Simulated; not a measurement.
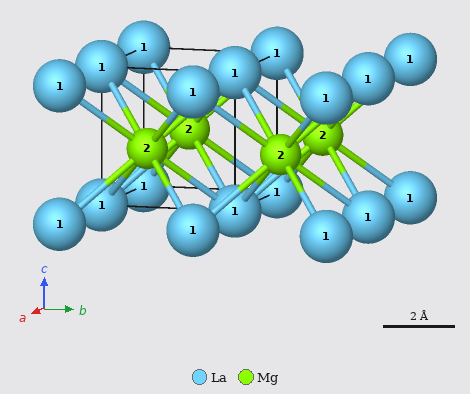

Figure 1. The structure (ball-and-stick view of the cell of the calculation, repeated 2 × 2 × 1, seen slightly off an axis; atoms are numbered from 1 in the order of the input). An atom can appear more than once, as a periodic image. Near neighbours in the periodic cell (some may lie outside the picture): La has 8 Mg at 3.45 Å; Mg has 8 La at 3.45 Å.

Single-point calculation of LaMg

LaMg (Pm-3m, 2 atoms in the cell), computed with DFT PBE, scalar-relativistic, plane waves, PAW, no spin polarisation.

The structure was built on a prototype by a generator; it need not be a known phase. Figures and captions count atoms from 1; the log counts them from 0 in places.

### What the program printed
```
Engine: dft, x86_64-unknown-linux-gnu
Pseudopotentials: kind: paw
Pseudopotential: La, paw, valence charge 11, recommended cutoff 420 eV (normal), La.paw
Pseudopotential: Mg, paw, valence charge 10, recommended cutoff 420 eV (normal), Mg.paw
Functional definition: PBE
  parameter kappa = 0.804
  parameter beta = 0.06672455060314922
  exchange = pbe_x(kappa = kappa, mu = beta*pi^2/3)
  correlation = pbe_c(beta = beta)
Crystal: 2 atoms, lattice volume = 62.958 Å³
Basis set: ecut = 420 eV, 1237 PW (Γ), exchange–correlation on 54×54×54 points (8 copies of the dense FFT grid, shifted against one another)
Bands: 15, of which v1, the nominal top of the filled ones, is band 11 counted from 1 (10 counted from 0)
Symmetry: 48 space group operations
Space group: Pm-3m (ITA 221), of the structure as read, at distance tolerance 4.0e-5 Å
k-points: 10 of 64
Non-local potential: La, projectors of the file, l = 0: 3, l = 1: 2, l = 2: 2, l = 3: 3
Non-local potential: Mg, projectors of the file, l = 0: 3, l = 1: 2, l = 2: 1
PAW form: soft (Blöchl's): semilocal exchange-correlation on the pseudo side does not see the compensation charge
PAW one-centre angular grid: La, 590 points (default); XC on 64 Gauss nodes
PAW one-centre angular grid: Mg, 110 points (default); XC on 64 Gauss nodes
Initial density: superposition of atomic densities (neutral atoms: chi_scale 0, normalization atom), corrected by the library's trained network
Initial wavefunctions: pseudopotential atomic-orbital guess
Functional: x = pbe(κ = 0.804, μ = 0.2195149727645171), c = pbe(β = 0.06672455060314922)
SCF iter   1: F=—  HF=-8174.158312 eV  |F-HF|=—  |Δ(HF+E_count)|=         —  Δρ=2.01e-3  dr2=1.82e-3  ethr=1.77e-3  ⟨swp⟩=3.6  Hψ=653  notcnv=0
preconditioner: auto → Resta (q_TF=auto, 2.272 Å⁻¹)  ε∞=15.3  [insulator: Δε(μ)=0.278 eV  Ē_g=2.769 eV  σ=0.100 eV  W_gap=0.76  n_scr=18 (ndim 8)  ℏωp=10.5 eV  f_vac=0.000  D(μ)=1.54/eV (n_scr^D=6)  ε∞_Penn≈15.3]
SCF iter   2: F=—  HF=-8174.158922 eV  |F-HF|=—  |Δ(HF+E_count)|=   6.10e-4  Δρ=1.31e-3  dr2=8.83e-4  ethr=8.69e-6  ⟨swp⟩=2.0  Hψ=296  notcnv=0
SCF iter   3: F=—  HF=-8174.159323 eV  |F-HF|=—  |Δ(HF+E_count)|=   4.02e-4  Δρ=1.64e-4  dr2=1.31e-5  ethr=4.21e-6  ⟨swp⟩=2.0  Hψ=168  notcnv=0
SCF iter   4: F=—  HF=-8174.159295 eV  |F-HF|=—  |Δ(HF+E_count)|=   2.81e-5  Δρ=5.59e-5  dr2=1.83e-6  ethr=6.23e-8  ⟨swp⟩=2.4  Hψ=209  notcnv=0
iter 5 did not close the SCF: its close was put off for the readings that it lacked (scf_convergence_deferred on its scf_iter line)
SCF iter   5: F=-8174.159296 eV  HF=-8174.159296 eV  |F-HF|=1.10e-8  |Δ(HF+E_count)|=   1.00e-6  Δρ=8.13e-6  dr2=5.26e-8  ethr=8.70e-9  ⟨swp⟩=2.2  Hψ=186  notcnv=0
SCF iter   6: F=-8174.159296 eV  HF=-8174.159296 eV  |F-HF|=1.77e-9  |Δ(HF+E_count)|=   1.88e-9  Δρ=2.63e-6  dr2=2.98e-9  ethr=2.51e-10  ⟨swp⟩=3.6  Hψ=626  notcnv=0
SCF 1 converged in 6 iterations: F = -8174.159296 eV  dr2 = 2.98e-9
  greatest PAW one-centre occupation: 1.000 electrons in one spin orbital (limit 2), on the Mg atom at site 1 (counted from 0), in its partial waves of l = 0
```

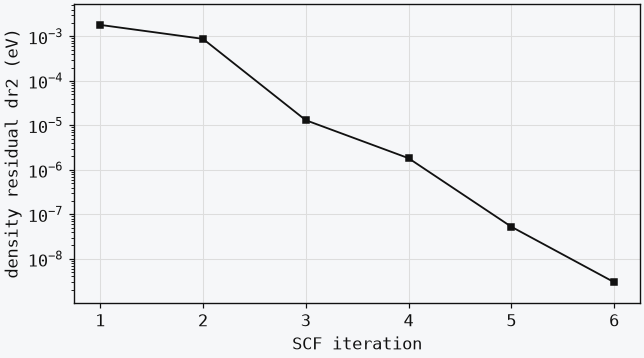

Figure 2. Convergence of the self-consistent field: density residual dr2 against the SCF iteration. The residual falls at every step.

```
SCF converged after 6 iterations
Free energy (F): -8174.159296 eV
Harris-Foulkes:  -8174.159296 eV  (|F-HF|=1.77e-9)
Internal energy: -8174.151653 eV  (E = F + TS)
E sigma→0 (E₀):  -8174.155475 eV
Entropy (-TS):   -0.007643 eV (-3.822 meV/atom)
Fermi energy:    8.282547 eV
--- Per-component energies (eV) ---
  E_band       = -402.460712
  E_kinetic    = 266.122764
  E_local      = -2017.644045  (includes V_loc(G=0)·N_el)
  E_nonlocal   = 190.264072
  E_hartree    = 716.503618
  E_xc         = -167.090870
  E_vxc        = -183.321791  (∫ρ·V_xc dr)
  E_paw        = -5708.163823  (= ΣΔE_a)
  E_vpaw       = -90.888741  (= ΣTr[D̂ρ^β])
  E_aug_tail   = -0.000002  (compensation charges beyond the density's cutoff)
  E_ewald      = -1454.143367
  E_smearing   = -0.007643  (= −TS)
  E_closure    = -0.000000  (closes the sum)
  Σ components = -8174.159296   (vs F -8174.159296, Δ=0.00e0)
--- Forces (eV/Å), atoms counted from 1 ---
  atom   1  La    -0.00000000     0.00000000    -0.00000000
  atom   2  Mg     0.00000000     0.00000000     0.00000000
  max |Σ_I F_I| component: 1.28e-29 eV/Å
--- Stress (GPa, compression-positive) ---
       -0.982961       0.000000       0.000000
        0.000000      -0.982961       0.000000
        0.000000       0.000000      -0.982961
  P = ⅓ Tr σ = -0.9830 GPa (-9.830 kbar)
--- Band table (eV; the first three rows and the last of 10) ---
  k-point 0: bands = ["-67.1900", "-33.9452", "-33.9452", "-33.9452", "-24.5726", "-8.0483", "-8.0483", "-8.0483", "3.5808", "7.8260", "7.8260", "9.9057", "9.9057", "9.9057", "9.9763"]
  k-point 1: bands = ["-67.1900", "-33.9457", "-33.9451", "-33.9451", "-24.5561", "-8.2953", "-8.0260", "-8.0260", "4.3651", "7.8806", "8.1400", "9.7211", "9.8529", "9.8529", "9.8690"]
  k-point 2: bands = ["-67.1900", "-33.9463", "-33.9451", "-33.9451", "-24.5395", "-8.5267", "-8.0034", "-8.0034", "6.0873", "6.2924", "8.5911", "9.6312", "9.6312", "9.6493", "9.8935"]
  k-point 9: bands = ["-67.1899", "-33.9461", "-33.9461", "-33.9461", "-24.4768", "-8.3853", "-8.3853", "-8.3853", "6.8514", "6.8514", "6.8514", "8.5948", "9.9810", "9.9810", "9.9810"]
```

The run was set up as follows.

### Input file
```yaml
crystal:
  lattice:
    - [3.97817164, 0.0, 0.0]
    - [0.0, 3.97817164, 0.0]
    - [0.0, 0.0, 3.97817164]
  atoms:
    - { symbol: La, position: [0.0, 0.0, 0.0] }
    - { symbol: Mg, position: [0.5, 0.5, 0.5] }
basis:
  ecutwfc: 420
kpoints:
  mp_grid: { grid: [4, 4, 4] }
hamiltonian:
  xc: pbe
scf:
  occupations: { method: gaussian, width: 0.1 }
output:
  forces: true
  stress: true
  eigenvalues: true
```

Command:
```bash
dft run input.yaml --threads 8 --pin off --max-ram 14336MiB --backend cpu --events-out ev --progress --plain --runs-dir out
```

### Results in brief

```json
{"quantity": "outcome", "value": "converged"}
{"quantity": "space group (tolerance 0.01 Å)", "value": "Pm-3m (221)"}
{"quantity": "electrons treated", "value": "21"}
{"quantity": "free energy", "value": "−8174.1593 eV"}
{"quantity": "Fermi energy", "value": "8.283 eV"}
{"quantity": "gap on the k-point mesh", "value": "none (metallic)"}
{"quantity": "pressure", "value": "−0.98 GPa"}
{"quantity": "largest force (length of the vector)", "value": "under 0.001 eV/Å"}
{"quantity": "hardware", "value": "8 threads of AMD EPYC (Zen 3), 32 GiB of memory available, shared host"}
{"quantity": "peak memory", "value": "0.4 GiB"}
```

The PBE single point behind this (2 atoms in its input) took 0.4 s of wall time on 8 threads of AMD EPYC 7R43 (Zen 3). The machine was shared, so the time is rough. The program was a development build.
